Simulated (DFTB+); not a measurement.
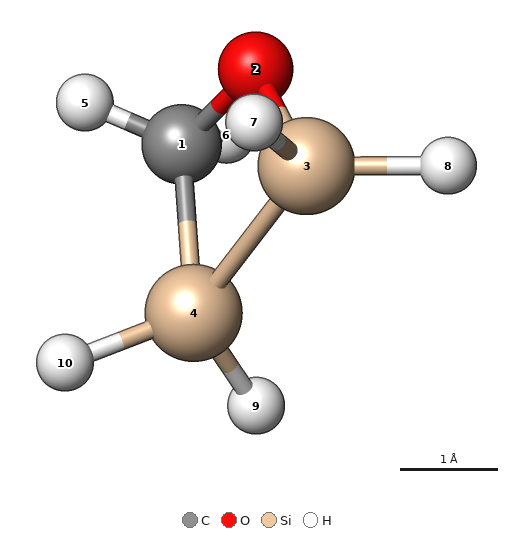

Figure 1. The structure (ball-and-stick view, seen at a tilt; atoms are numbered from 1 in the order of the input).

## Single-point calculation of CH$_{6}$OSi$_{2}$

The run: single-point calculation of CH$_{6}$OSi$_{2}$, SMILES C1O[SiH2][SiH2]1. Method and program: GFN2-xTB, R-SCC, dispersion built in (DFTB+ 25.1).

The geometry comes from this level: GFN2-xTB.

## The program's output
```
|  DFTB+ development version (commit: a23bfb2)

Reading input file 'dftb_in.hsd'
Parser version: 14

--------------------------------------------------------------------------------

Processed input in HSD format written to 'dftb_pin.hsd'

Starting initialization...
--------------------------------------------------------------------------------
OpenMP threads:              1
Chosen random seed:          116833595
Current stacksize:           unlimited
Mode:                        Static calculation
Self consistent charges:     Yes
SCC-tolerance:                 0.100000E-06
Max. scc iterations:                    100
Shell resolved Hubbard:      Yes
Spin polarisation:           No
Nr. of up electrons:            12.000000
Nr. of down electrons:          12.000000
Periodic boundaries:         No
Electronic solver:           Relatively robust
Mixer:                       Broyden mixer
Mixing parameter:                  0.200000
Nr. of chrg. vec. in memory:            100
Max. SCC-cycles:                        100
tblite library version:      0.3.0
-> parametrization:          GFN2-xTB
-> repulsion:                Yes
-> dispersion:               Yes
-> halogen bonding:          No
-> electrostatics:           Yes
   -> isotropic:             Yes
   -> anisotropic:           Yes
   -> third-order:           Yes
Electronic temperature:              0.950045E-03 H      0.258520E-01 eV
Initial charges:             Set automatically (system chrg:   0.000E+00)
Included shells:             C:  s, p
                             O:  s, p
                            Si:  s, p, d
                             H:  s
Extra options:
                             Mulliken analysis

--------------------------------------------------------------------------------

***  Geometry step: 0

 iSCC Total electronic   Diff electronic      SCC error
    1   -0.12617788E+02    0.00000000E+00    0.11676628E+01
    2   -0.12756204E+02   -0.12617788E+02    0.78128619E+00
    3   -0.12811282E+02   -0.13841585E+00    0.40768967E+00
    4   -0.12819328E+02   -0.55078037E-01    0.29852445E+00
    5   -0.12811983E+02   -0.80460513E-02    0.21956949E+00
    6   -0.12818647E+02    0.73450538E-02    0.81936898E-01
    7   -0.12818937E+02   -0.66640002E-02    0.33737773E-01
    8   -0.12819280E+02   -0.29054715E-03    0.16947454E-01
    9   -0.12819353E+02   -0.34255183E-03    0.13455869E-01
   10   -0.12819559E+02   -0.72836388E-04    0.59328022E-02
   11   -0.12819576E+02   -0.20636666E-03    0.22556578E-02
   12   -0.12819553E+02   -0.17188553E-04    0.26912541E-02
   13   -0.12819549E+02    0.22840362E-04    0.12821619E-02
   14   -0.12819543E+02    0.44548914E-05    0.96708604E-04
   15   -0.12819540E+02    0.57165209E-05    0.60877552E-04
   16   -0.12819541E+02    0.27170637E-05    0.29779338E-04
   17   -0.12819541E+02   -0.53975945E-06    0.39749990E-05
   18   -0.12819541E+02   -0.28630961E-06    0.25747457E-05
   19   -0.12819541E+02   -0.47072355E-08    0.56130751E-06
   20   -0.12819541E+02   -0.80426510E-09    0.12382097E-06
   21   -0.12819541E+02    0.10869314E-08    0.82185886E-07

Total Energy:                      -12.7236203889 H         -346.2273 eV
Extrapolated to 0K:                -12.7236203889 H         -346.2273 eV
Total Mermin free energy:          -12.7236203889 H         -346.2273 eV
Force related energy:              -12.7236203889 H         -346.2273 eV

--------------------------------------------------------------------------------
--------------------------------------------------------------------------------
SCC                                    +       0.02 ( 89.0%)       0.03 ( 94.4%)
--------------------------------------------------------------------------------
Missing                                +       0.00 ( 11.0%)       0.00 (  5.6%)
Total                                  =       0.02 (100.0%)       0.04 (100.0%)
--------------------------------------------------------------------------------
```

## File band.out
```
 KPT            1  SPIN            1  KWEIGHT    1.0000000000000000
     1    -21.2853  2.00000
     2    -18.5316  2.00000
     3    -17.2308  2.00000
     4    -15.3084  2.00000
     5    -13.8630  2.00000
     6    -13.8291  2.00000
     7    -12.9585  2.00000
     8    -11.9529  2.00000
     9    -11.8360  2.00000
    10    -10.9482  2.00000
    11    -10.4801  2.00000
    12     -9.8340  2.00000
    13     -6.0928  0.00000
    14     -5.4128  0.00000
    15     -5.2272  0.00000
    16     -3.9829  0.00000
    17     -3.8836  0.00000
    18     -2.7491  0.00000
    19     -2.7088  0.00000
    20     -2.0897  0.00000
    21     -0.8008  0.00000
    22     -0.4229  0.00000
    23      3.7016  0.00000
    24      5.1736  0.00000
    25      6.1705  0.00000
    26      7.9822  0.00000
    27     13.1886  0.00000
    28     15.3430  0.00000
    29     16.9947  0.00000
    30     18.6354  0.00000
    31     22.4889  0.00000
    32     27.6240  0.00000
```

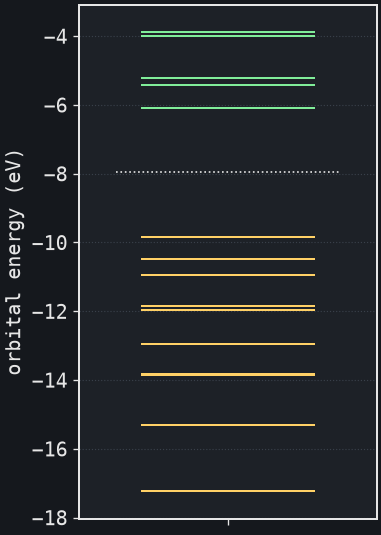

Figure 2. Orbital energies near the frontier; the dotted line parts filled from empty levels, and levels within 0.02 eV of each other stand side by side. Highest filled −9.83 eV, lowest empty −6.09 eV, 3.74 eV apart.

This output came from the following input.

## Input (dftb_in.hsd)
```
# GFN2-XTB single point
Geometry = {
  TypeNames = {
    "C" "O" "Si" "H"
  }
  TypesAndCoordinates [Angstrom] = {
    1 -0.767880 0.706870 -0.597820
    2 -0.757810 -0.698030 -0.903570
    3 0.375820 -1.432000 0.047650
    3 0.599440 0.767240 0.766420
    4 -0.554240 1.256470 -1.517760
    4 -1.776430 0.978730 -0.278840
    4 1.397080 -2.050350 -0.799580
    4 -0.272350 -2.440440 0.888190
    4 0.054350 1.266110 2.031900
    4 1.702010 1.645400 0.363410
  }
}

Hamiltonian = xTB {
  Method = "GFN2-xTB"
  SCCTolerance = 1e-07
}

Options = {
  WriteResultsTag = Yes
}

InputVersion = 25.1
```

Command:
```bash
dftb+ > run.log
```

## Results in brief

| quantity | value |
| --- | --- |
| outcome | converged |
| Mermin free energy | −12.723620 hartree |
| basis functions | 32 |
| HOMO | −9.83 eV |
| LUMO | −6.09 eV |
| dipole moment | 1.92 D |
| hardware | 1 thread of Intel Xeon (Sapphire Rapids), 32 GiB of memory available, shared host |
| peak memory | 0.071 GiB |

Settings noted for this run: scf_conv.

Timing: the DFTB+ run behind this (10 atoms in its input) took 0.08 s (wall time) on one thread of Intel Xeon Platinum 8488C (Sapphire Rapids). The machine was shared with other jobs.
